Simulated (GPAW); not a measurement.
# P K-edge XANES of B vacancy in BP monolayer

What would an atomic-resolution core-loss or X-ray measurement see at and around this defect? System: B vacancy in BP monolayer.

Program: GPAW 26.7.0. Level of theory: X-ray absorption from dipole matrix elements to empty bands, plane-wave PAW PBE. Results are calculated unless marked as measured.

### Step 1. Starting point

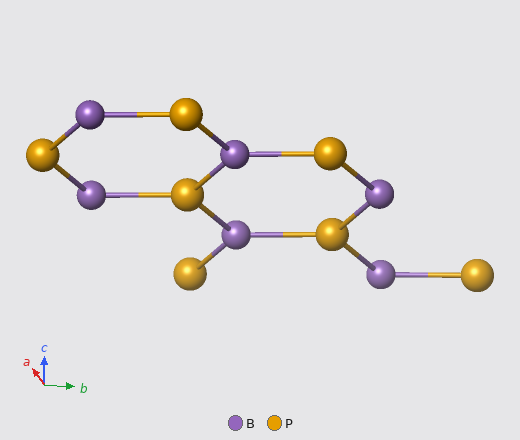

Start, viewed from a free direction; boron purple, phosphorus orange.

The cell holds 13 atoms: 6 B and 7 P. Cell: a = 8.493 Å, b = 8.493 Å, c = 10.400 Å, α = 90.0°, β = 90.0°, γ = 120.0°. It derives from BP. B vacancy, neutral, in a 14-site supercell of BP monolayer. Vacuum lies along c.

### Step 2. Relaxation

Bond lengths around the absorber set the edge shape, so the atoms are relaxed before any spectrum.

relax.py

```python
import numpy as np
from ase import Atoms
from ase.parallel import parprint, paropen
from gpaw import GPAW, PW, FermiDirac, Mixer, MixerDif, setup_paths
from ase.optimize import BFGS

atoms = Atoms('B6P7',
    cell=[[-8.025, 2.77994155, 0],
     [1.605, -8.33982464, 0],
     [0, 0, 10.4]],
    scaled_positions=[[0.4285714, 0.1428571, 0.5],
     [0.8571429, 0.2857143, 0.5],
     [0.2857143, 0.4285714, 0.5],
     [0.7142857, 0.5714286, 0.5],
     [0.1428571, 0.7142857, 0.5],
     [0.5714286, 0.8571429, 0.5],
     [0.7588826, 0.8070679, 0.5019416],
     [0.1888866, 0.9526019, 0.4978978],
     [0.6190476, 0.0952381, 0.5],
     [0.0488643, 0.2416179, 0.5025587],
     [0.4761905, 0.3809524, 0.5],
     [0.9047619, 0.5238095, 0.5],
     [0.3333333, 0.6666667, 0.5]],
    magmoms=[0.0, 0.0, 0.0, 0.0, 0.0, 0.0, 0.3, 0.3, 0.0, 0.3, 0.0, 0.0, 0.0],
    pbc=True)
atoms.calc = GPAW(legacy_gpaw=True, mode=PW(400), xc='PBE', setups={},
    kpts={'size': (2, 2, 1), 'gamma': True}, occupations=FermiDirac(0.08),
    charge=0, mixer=MixerDif(0.05, 8, 50), maxiter=150,
    convergence={'density': 0.0001}, txt='relax.txt')
steps = []
opt = BFGS(atoms, logfile='-')
opt.attach(lambda: steps.append([atoms.get_potential_energy(), float(np.linalg.norm(atoms.get_forces(), axis=1).max())]))
done = opt.run(fmax=0.06, steps=35)
out = dict(done=bool(done), steps=steps, frac=atoms.get_scaled_positions().tolist())
import json
with paropen('out.json', 'w') as f:
    json.dump(out, f)
```

Started as:

```console
> OMP_NUM_THREADS=1 mpirun -n 4 gpaw python relax.py
```

Numbers of over 12 decimals in the logs are rounded to 6 here.

What it wrote:

```text
Input parameters:
  convergence: {density: 0.0001}
  kpts: {gamma: True,
         size: (2, 2, 1)}
  maxiter: 150
  mixer: {backend: pulay,
          beta: 0.05,
          method: difference,
          nmaxold: 8,
          weight: 50}
  mode: {ecut: 400.0,
         name: pw}
  occupations: {fixmagmom: False,
                name: fermi-dirac,
                width: 0.08}
  xc: PBE

Initialize ...

[...]
11 P     0.01211   -0.02318   -0.00602
 12 P     0.00132   -0.00606   -0.02298
Step     Time          Energy          fmax
BFGS:    0 21:37:17      -73.734030        0.703992
BFGS:    1 21:37:43      -73.759788        0.589481
BFGS:    2 21:39:17      -73.797604        0.333783
BFGS:    3 21:40:19      -73.819932        0.392140
[...]
BFGS:   26 21:49:23      -74.328083        0.064423
BFGS:   27 21:49:39      -74.328466        0.042854
[key lines of the parts left out:]
Converged after 8 iterations.
Dipole moment: (5.814566, -6.663329, -0.001294) |e|*Ang
Free energy:    -74.328466
Fermi level: -2.27328
```

The job ended after 13 min (4 MPI ranks of Arm Neoverse V1, shared host; peak memory 0.42 GiB; 52 min of CPU time).

In 27 steps the energy fell by 604 meV (energies extrapolated to zero smearing) and the largest force to 0.043 eV/Å. Atom 8 (P; the text counts from 1, the script from 0) is among those that moved most, by 0.63 Å.

### Step 3. Ground state of the crystal

A plain self-consistent run shows whether there is a gap and which moments survive; both decide the set-up of the core-hole run.

scf.py

```python
import numpy as np
from ase import Atoms
from ase.parallel import parprint, paropen
from gpaw import GPAW, PW, FermiDirac, Mixer, MixerDif, setup_paths
from gpaw.test import gen
setup_paths.insert(0, '.')
gen('P', name='nch1s', xcname='PBE', corehole=(1, 0, 0), write_xml=True)
from gpaw.mpi import world
world.barrier()

atoms = Atoms('B6P7',
    cell=[[-8.025, 2.77994155, 0],
     [1.605, -8.33982464, 0],
     [0, 0, 10.4]],
    scaled_positions=[[0.4201484, 0.1357188, 0.4849045],
     [0.8611738, 0.2855739, 0.5038782],
     [0.2785931, 0.425004, 0.5101532],
     [0.7153412, 0.5738158, 0.5043852],
     [0.1472797, 0.7252478, 0.485335],
     [0.5794726, 0.8549211, 0.5002412],
     [0.772739, 0.8148026, 0.5407348],
     [0.1787175, 0.9541446, 0.4382601],
     [0.6166992, 0.0932175, 0.5005171],
     [0.044127, 0.2319519, 0.5469514],
     [0.4736295, 0.3794851, 0.5000367],
     [0.9075604, 0.524983, 0.4898068],
     [0.334384, 0.668595, 0.4977765]],
    magmoms=[0.0, 0.0, 0.0, 0.0, 0.0, 0.0, 0.3, 0.3, 0.0, 0.3, 0.0, 0.0, 0.0],
    pbc=True)
atoms.calc = calc = GPAW(legacy_gpaw=True, mode=PW(400), xc='PBE', setups={9: 'nch1s'},
    kpts={'size': (4, 4, 1), 'gamma': True}, occupations=FermiDirac(0.05),
    charge=0, mixer=MixerDif(0.05, 8, 50), maxiter=150,
    convergence={'density': 0.0001}, txt='scf.txt')
energy = atoms.get_potential_energy() + calc.get_reference_energy()
ef = calc.get_fermi_level()
out = dict(energy=energy, fermi=ef, forces=atoms.get_forces().tolist(), magmoms=atoms.get_magnetic_moments().tolist())
parprint(f'all-electron energy {energy:.4f} eV, Fermi level {ef:.4f} eV')
ev = np.array([[calc.get_eigenvalues(k, s) for k in range(len(calc.get_ibz_k_points()))] for s in range(calc.get_number_of_spins())])
out['homo'], out['lumo'], out['counts'] = ev[ev < ef].max(), ev[ev > ef].min(), sorted(set((ev < ef).sum((0, 2)).tolist()))
out['filled'] = (ev[:, 0] < ef).sum(1).tolist()
import json
with paropen('out.json', 'w') as f:
    json.dump(out, f)
```

Started as:

```console
> OMP_NUM_THREADS=1 mpirun -n 4 gpaw python scf.py
```

What it wrote:

```text
Input parameters:
  convergence: {density: 0.0001}
  kpts: {gamma: True,
         size: (4, 4, 1)}
  maxiter: 150
  mixer: {backend: pulay,
          beta: 0.05,
          method: difference,
          nmaxold: 8,
          weight: 50}
  mode: {ecut: 400.0,
         name: pw}
  occupations: {fixmagmom: False,
                name: fermi-dirac,
                width: 0.05}
  setups: {9: nch1s}
  xc: PBE

Initialize ...

[... PAW data sets ...]

Reference energy: -69137.333279  # eV

Spin-polarized calculation.
Initial magnetic moment: 0.900000

[... convergence settings ...]
Symmetries present (total): 1
  [... symmetry matrices ...]

16 k-points: 4 x 4 x 1 Monkhorst-Pack grid + [1/8,1/8,0.000000]
10 k-points in the irreducible part of the Brillouin zone
       k-points in crystal coordinates                weights
   0:     0.00000000    0.00000000    0.00000000          1/16
   1:     0.00000000    0.25000000    0.00000000          2/16
   2:     0.00000000    0.50000000    0.00000000          1/16
   3:     0.25000000   -0.25000000    0.00000000          2/16
   4:     0.25000000    0.00000000    0.00000000          2/16
   5:     0.25000000    0.25000000    0.00000000          2/16
   6:     0.25000000    0.50000000    0.00000000          2/16
   7:     0.50000000    0.00000000    0.00000000          1/16
   8:     0.50000000    0.25000000    0.00000000          2/16
   9:     0.50000000    0.50000000    0.00000000          1/16

Wave functions: Plane wave expansion
  Cutoff energy: 400.000 eV
  Number of coefficients (min, max): 11775, 11818
  Pulay-stress correction: 0.000000 eV/Ang^3 (de/decut=0.000000)
  Using FFTW library
  Wavefunction extrapolation:
    Improved wavefunction reuse through dual PAW basis

Occupation numbers: Fermi-Dirac:
  width: 0.0500  # eV

Eigensolver
   Davidson(niter=2)

Densities:
  Coarse grid: 40*40*48 grid
  Fine grid: 80*80*96 grid
  Total Charge: 0.000000

Density mixing:
  Method: difference
  Backend: pulay
  Linear mixing parameter: 0.05
  old densities: 8
  Width of damping distribution: 1.1
  Damping of long wavelength oscillations: 50

[... Hamiltonian set-up ...]
Number of atoms: 13
Number of atomic orbitals: 52
Number of bands in calculation: 37
Number of valence electrons: 53
Bands to converge: occupied

... initialized

Initializing position-dependent things.

Density initialized from atomic densities
Creating initial wave functions:
  37 bands from LCAO basis set

                 P
            B       B      P
           P       P  B
             PB
                B    P
                        B
                       P

Atomic positions and initial magnetic moments

Positions:
   0 B     -3.153862    0.036117    5.043007    ( 0.0000,  0.0000,  0.0000)
   1 B     -6.452574    0.012377    5.240333    ( 0.0000,  0.0000,  0.0000)
   2 B     -1.553578   -2.769986    5.305593    ( 0.0000,  0.0000,  0.0000)
   3 B     -4.819639   -2.796916    5.245606    ( 0.0000,  0.0000,  0.0000)
   4 B     -0.017897   -5.639011    5.047484    ( 0.0000,  0.0000,  0.0000)
   5 B     -3.278119   -5.518992    5.202508    ( 0.0000,  0.0000,  0.0000)
   6 P     -4.893472   -4.647142    5.623642    ( 0.0000,  0.0000,  0.3000)
[...]
10 P     -3.191803   -1.848177    5.200382    ( 0.0000,  0.0000,  0.0000)
  11 P     -6.440574   -1.855301    5.093991    ( 0.0000,  0.0000,  0.0000)
  12 P     -1.610337   -4.646397    5.176876    ( 0.0000,  0.0000,  0.0000)

Unit cell:
           periodic     x           y           z      points  spacing
  1. axis:    yes   -8.025000    2.779942    0.000000    40     0.1839
  2. axis:    yes    1.605000   -8.339825    0.000000    40     0.1839
  3. axis:    yes    0.000000    0.000000   10.400000    48     0.2167

  Lengths:   8.492862   8.492862  10.400000
  Angles:   90.000000  90.000000 120.000000

Effective grid spacing dv^(1/3) = 0.2038

iter:   1   -77.706443                   +0.8989
iter:   2   -77.465247   -0.73  -0.78    +0.6093
iter:   3   -74.940000   -1.18  -0.79    +0.4361
iter:   4   -74.581100   -1.76  -1.01    +0.4335
iter:   5   -74.337840   -2.12  -1.12    +0.4490
iter:   6   -74.369226   -1.82  -1.35    +0.4486
iter:   7   -74.280253   -2.62  -1.58    +0.4430
iter:   8   -74.282958   -3.02  -1.90    +0.4679
iter:   9   -74.275404c  -3.44  -1.92    +0.5820
iter:  10   -74.265899c  -3.37  -2.05    +0.6172
iter:  11   -74.265245c  -4.04  -2.49    +0.6460
iter:  12   -74.265722c  -4.94  -2.92    +0.6584
iter:  13   -74.268089c  -4.44  -2.97    +0.7420
iter:  14   -74.267903c  -5.46  -3.07    +0.7368
iter:  15   -74.267953c  -5.85  -3.24    +0.7374
iter:  16   -74.267917c  -5.94  -3.34    +0.7384
iter:  17   -74.267936c  -6.88  -3.64    +0.7388
iter:  18   -74.267942c  -6.77  -3.70    +0.7392
iter:  19   -74.267947c  -7.38  -3.87    +0.7396
iter:  20   -74.267959c  -7.30  -3.99    +0.7398
iter:  21   -74.267954c  -7.99c -4.21c   +0.7397

Converged after 21 iterations.

Dipole moment: (5.865598, -6.716798, -0.003163) |e|*Ang

Total magnetic moment: (0.000000, 0.000000, 0.739697)
Local magnetic moments:
   0 B  ( 0.000000,  0.000000,  0.005353)
   1 B  ( 0.000000,  0.000000,  0.004885)
   2 B  ( 0.000000,  0.000000,  0.008538)
   3 B  ( 0.000000,  0.000000,  0.009980)
   4 B  ( 0.000000,  0.000000,  0.005730)
   5 B  ( 0.000000,  0.000000,  0.005549)
   6 P  ( 0.000000,  0.000000,  0.112956)
   7 P  ( 0.000000,  0.000000,  0.003527)
   8 P  ( 0.000000,  0.000000,  0.012365)
   9 P  ( 0.000000,  0.000000,  0.112075)
  10 P  ( 0.000000,  0.000000,  0.011273)
  11 P  ( 0.000000,  0.000000,  0.004089)
  12 P  ( 0.000000,  0.000000,  0.020307)

Energy contributions relative to reference atoms: (reference = -69137.333279)

Kinetic:        +61.711719
Potential:      -61.969064
External:        +0.000000
XC:             -73.860509
Entropy (-ST):   -0.031542
Local:           -0.134328
SIC:             +0.000000
--------------------------
Free energy:    -74.283725
Extrapolated:   -74.267954

Spin contamination: 0.031010 electrons
Showing only first 2 kpts
                      Up                     Down
 Kpt  Band  Eigenvalues  Occupancy  Eigenvalues  Occupancy
  0    24     -3.69090    1.00000     -3.59463    1.00000
  0    25     -3.17556    1.00000     -3.11313    1.00000
  0    26     -2.14962    0.07125     -1.83941    0.00016
  0    27     -1.62564    0.00000     -1.48253    0.00000

  1    24     -3.19257    1.00000     -3.13129    1.00000
  1    25     -2.88563    0.99999     -2.82803    0.99998
  1    26     -2.50822    0.99009     -2.17365    0.11037
  1    27     -1.70486    0.00001     -1.55698    0.00000

Fermi level: -2.27800

No gap
No difference between direct/indirect transitions

Forces in eV/Ang:
  0 B     0.02009   -0.04939    0.00480
  1 B     0.11633    0.00199   -0.07114
  2 B    -0.07397   -0.03363   -0.02353
  3 B     0.05755    0.00301    0.02984
  4 B     0.11173    0.09634    0.03724
  5 B     0.10782   -0.07737    0.00306
  6 P     0.01423    0.08082   -0.01104
[...]
10 P    -0.00193    0.02768   -0.01637
 11 P    -0.06997   -0.07633    0.00653
 12 P    -0.08322    0.01788   -0.03285
Scalar-relativistic atomic PBE calculation for P (Phosphorus, Z=15)
Core hole in 1s state (1s occupation: 2.0)
450 radial gridpoints.
|------------------------------------------------|
|------------------------------------------------|
[... the atom generator's iteration count ...]

Energy contributions:
-------------------------
Kinetic:     +342.906436
XC:           -22.991824
Potential:   -661.790396
-------------------------
Total:       -341.875784

state      eigenvalue         ekin         rmax
-----------------------------------------------
1s^2.0 :   -76.579645   106.980195        0.068
2s^2.0 :    -6.393391    15.726762        0.419
2p^6.0 :    -4.575064    14.823216        0.354
3s^2.0 :    -0.513310     2.126100        1.575
3p^3.0 :    -0.202354     1.433676        1.835
-----------------------------------------------
(units: Bohr and Hartree)

Generating PAW setup
Kinetic energy of the core from tauc = 335.182992
Cutoffs:
rc(s)=1.800
rc(p)=1.800
rc(d)=1.800
rc(vbar)=1.620
rc(comp)=1.800
rc(nct)=1.800

Kinetic energy of the core states: 334.353209
Charge: 0.0
Core electrons: 10.0
Valence electrons: 5.0
Pseudo-core charge: 0.177519
Shape function alpha=3.086
Pseudo-electron charge 5.446445
state    eigenvalue         norm
--------------------------------
3s(2) :    -0.513310     1.123125
*s    :     0.486690
3p(3) :    -0.202354     1.007558
*p    :     0.797646
*d    :     0.000000
--------------------------------

Diagonalizing with gridspacing h=0.050

state   all-electron     PAW
-------------------------------
3s:      -0.513310    -0.513614
3p:      -0.202354    -0.202609
*d:                    0.037583
*f:                    0.071811
-------------------------------
all-electron energy -69211.6012 eV, Fermi level -2.2780 eV
```

Run time: 86 s. Hardware: 4 MPI ranks; peak memory 0.32 GiB.

The mesh shows no gap, so the system is treated as a metal and the core electron is put at the Fermi level (neutral cell).

### Step 4. Reference energy of the cell

The photon energy needs a difference of total energies, so the cell and mesh of the coming hole run are first run without a hole.

scf.py: that of step 3 with these lines changed.

```diff
@@ -30,3 +30,3 @@
 atoms.calc = calc = GPAW(legacy_gpaw=True, mode=PW(400), xc='PBE', setups={9: 'nch1s'},
-    kpts={'size': (4, 4, 1), 'gamma': True}, occupations=FermiDirac(0.05),
+    kpts={'size': (3, 3, 1), 'gamma': True}, occupations=FermiDirac(0.1),
     charge=0, mixer=MixerDif(0.05, 8, 50), maxiter=150,
```

What it wrote:

```text
Input parameters:
  convergence: {density: 0.0001}
  kpts: {gamma: True,
         size: (3, 3, 1)}
  maxiter: 150
  mixer: {backend: pulay,
          beta: 0.05,
          method: difference,
          nmaxold: 8,
          weight: 50}
  mode: {ecut: 400.0,
         name: pw}
  occupations: {fixmagmom: False,
                name: fermi-dirac,
                width: 0.1}
  setups: {9: nch1s}
  xc: PBE

Initialize ...

[...]
3s(2) :    -0.513310     1.123125
*s    :     0.486690
3p(3) :    -0.202354     1.007558
*p    :     0.797646
*d    :     0.000000
--------------------------------

Diagonalizing with gridspacing h=0.050

state   all-electron     PAW
-------------------------------
3s:      -0.513310    -0.513614
3p:      -0.202354    -0.202609
*d:                    0.037583
*f:                    0.071811
-------------------------------
all-electron energy -69211.6052 eV, Fermi level -2.2778 eV
[key lines of the parts left out:]
Converged after 19 iterations.
Dipole moment: (5.873722, -6.725111, -0.004696) |e|*Ang
Free energy:    -74.348528
Fermi level: -2.27780
```

Wall time 50 s (4 MPI ranks); peak memory 0.29 GiB; 3.3 min of CPU time.

Reference energy: -69211.605 eV with the cores included.

[end of part 1 of 2]

[Banner, clock and machine lines of the logs are left out without a mark of their own.]

[Logs are printed without paths, hosts, clocks, repeated set-up lines and the standing remarks that a program may print on its own settings, such as how far it seeks lower states.]

[Hosts, paths, dates, database ids (printed as entryN), source tags and the programs' standing remarks are cut or masked in the printed files.]

[Lists of maxima count a maximum above −3 eV only where it reaches 4 % of the highest in the window and stands out from its surroundings by 2 % of it (1.5 % where it reaches 55 %); shoulders and weaker maxima are passed over, and of the rest the first, up to two pre-edge ones and the few strongest are named.]
